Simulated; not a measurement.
# Electrostatic potential of Cu(211)

A slab of Cu(211) between vacuum on both sides (r²SCAN, 24 × 10 k-points in the plane). The curve is the electrostatic potential energy of an electron, averaged over planes parallel to the surface; zero is the Fermi level.

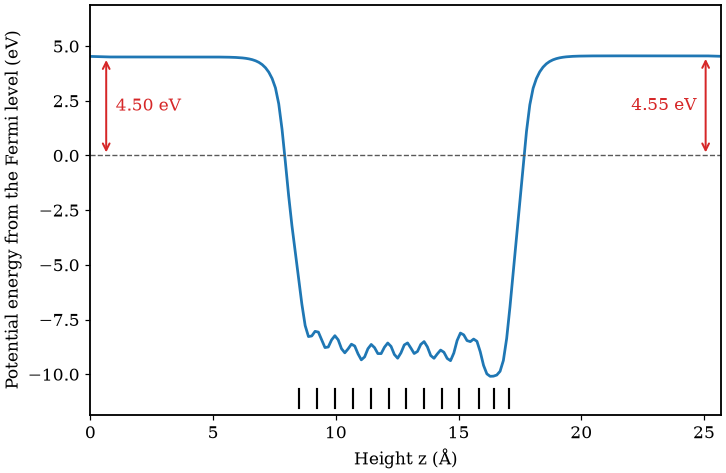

Away from the slab the potential is flat, and its height above the Fermi level is the work function: 4.55 eV on the upper face and 4.50 eV on the lower one. The difference of 0.05 eV is the step that the slab's dipole makes between its two sides. The ticks at the foot mark the 13 atomic layers, 8.6 Å from the first to the last. Near the lower face the layers keep the bulk's spacing, near the upper one they are relaxed. Near the atoms the curve depends on how their cores are smoothed; only its flat parts count here.

Values given without a source come from calculations.

Run time: 12 min on 4 threads of Arm Neoverse V1, shared host (SCF and DOS, r2SCAN, Cu, 13 atoms, k-mesh 24×10×1, cutoff 500 eV).
